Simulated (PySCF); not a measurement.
C5H11ClSi2 (SMILES CC1=C[SiH2][C@H]1C[SiH2]Cl)

Input

```
{"job": {"kind": "nmr", "xc": "PBE0", "basis": "pcSseg-1"}, "charge": 0, "multiplicity": 1}
C     -1.964407     1.420793     0.821344
C     -1.458144     0.258755     0.048541
C     -2.018789    -0.433065    -0.953919
Si    -0.570827    -1.611901    -1.169244
C     -0.112198    -0.403969     0.270970
C      1.080158     0.531166     0.094088
Si     2.751327    -0.345891     0.275859
Cl     4.227476     1.000077    -0.041972
H     -1.338118     2.295695     0.642169
H     -1.928234     1.204457     1.889603
H     -2.987515     1.660958     0.539021
H     -2.991697    -0.265206    -1.388406
H      0.239746    -1.485529    -2.379541
H     -0.734596    -3.014746    -0.790810
H     -0.057982    -0.860441     1.263825
H      1.017613     1.337666     0.833353
H      1.009048     1.011290    -0.886212
H      2.908420    -1.417026    -0.706203
H      2.918915    -0.873832     1.630072
```

Run with:

```sh
OMP_NUM_THREADS=1 python probes_run.py task.json out
```

Geometry: GFN2-xTB.

Level of theory: PBE0/pcSseg-1, SCF density, gas phase, non-relativistic (PySCF).

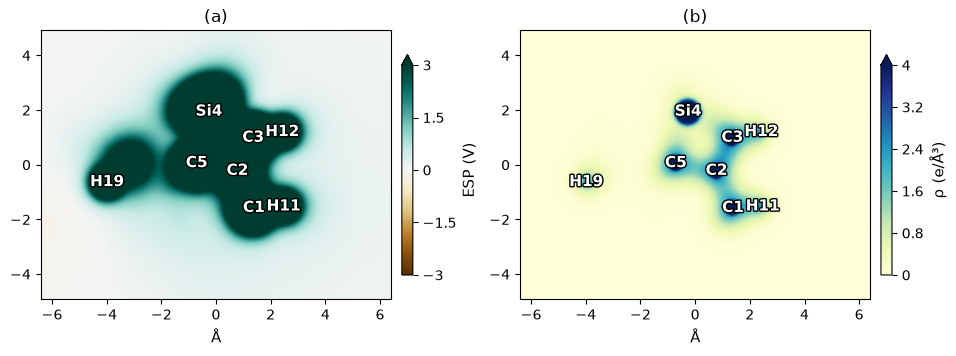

Figure 1. (a) electrostatic potential; (b) electron density on the plane of atoms C2, C3 and H12.

Q: Interpret the plot.

A:
- The plane passes through C, Si and H nuclei.
- C–C (1.34 Å): the density is about 2.3 e/Å³ at the midpoint.
- C–Si (1.88 Å): ρ at the midpoint is about 0.89 e/Å³.
- C–H (1.08 Å): ρ is about 2 e/Å³ halfway.
- C–C (1.48 Å): ρ at the midpoint is about 1.8 e/Å³.
- C–C (1.52 Å): the density is about 1.7 e/Å³ at the midpoint.
- The potential has no marked negative region in this plane.

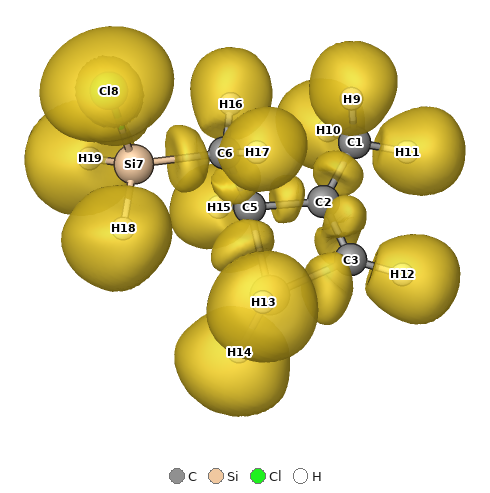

Figure 2. Isosurface of the ELF at 0.75 (yellow), seen at a tilt. Core shells and regions of very low density are left out.

Q: Where are the electrons localised?

A: The surface consists of four regions between bonded C–C atoms (shared pairs), three regions between bonded C–Si atoms (shared pairs), eleven regions around hydrogen nuclei and one region on Cl in which the atom's valence shell and bonds are merged.


C–C (1.34 Å): the ELF peaks at about 0.90 between the atoms (a short, multiple covalent bond). C–Si (1.88 Å): the ELF peaks at about 0.95 between the atoms (a covalent bond).

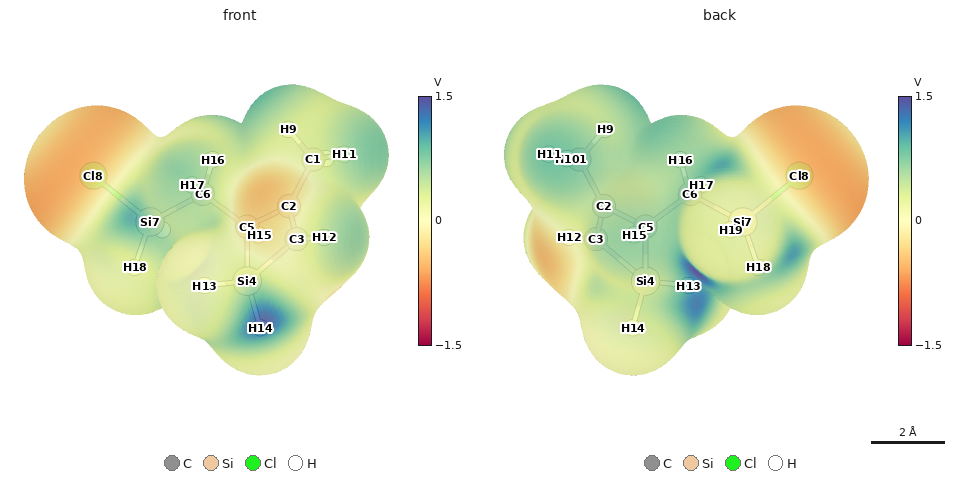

Figure 3. The electrostatic potential painted on the density surface at 0.002 e/bohr³, seen from the front and from behind; the colour scale runs from red (negative) to blue (positive).

Q: Where is the surface potential most negative and most positive?

A: The most negative region (about −0.6 V) lies over Cl8, the most positive (about +1.4 V) over Si4 and Si7.

Q: How polar is the molecule by this calculation?

A: Its dipole moment is 2.05 D.

Time and hardware: the PBE0/pcSseg-1 NMR shielding run behind this (19 atoms in its input) took 2 min of wall time on one thread of Intel Xeon at 2.7 GHz, with a peak memory of 1 GiB. The host was shared with other jobs.
